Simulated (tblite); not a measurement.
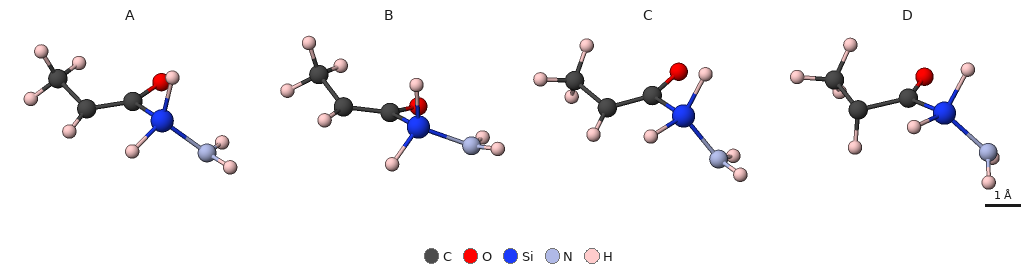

4 geometries from one relaxation of C$_{3}$H$_{8}$NOSi (multiplicity 2), in shuffled order. The picture is a ball-and-stick view, seen from a free direction.

Computed with GFN2-xTB geometry optimisation, gas phase (tblite). 

Question: Order the frames from highest to lowest energy.

Answer: D, C, A, B. They are steps 0, 56, 119, 162, at +31.3 kcal/mol, +1.63 kcal/mol, +0.36 kcal/mol relative to the last. After 162 geometry steps the energy has fallen by 31.3 kcal/mol. The atom that moves furthest after the best rigid fit is an H atom (1.33 Å). By element the largest moves are H 1.33 Å, O 0.95 Å, C 0.50 Å, Si 0.47 Å, N 0.20 Å. Near-neighbour distances that change, for instance: C–C 1.500 → 1.368 Å, C–Si 1.836 → 1.966 Å, C–H 1.140 → 1.078 Å, N–Si 1.760 → 1.707 Å. Among the angles between lasting bonds that change: C–C–O 117.3° → 132.3°, C–C–C 109.7° → 121.7°, C–C–H 107.7° → 119.5°. Among other motions, groups turn about C–Si by about 55°.

Run time: the GFN2-xTB geometry optimisation behind this (14 atoms in its input) took 1.4 s of wall time on one thread of Arm Neoverse N1, with a peak memory of 0.18 GiB. The host was shared, so the time is rough.
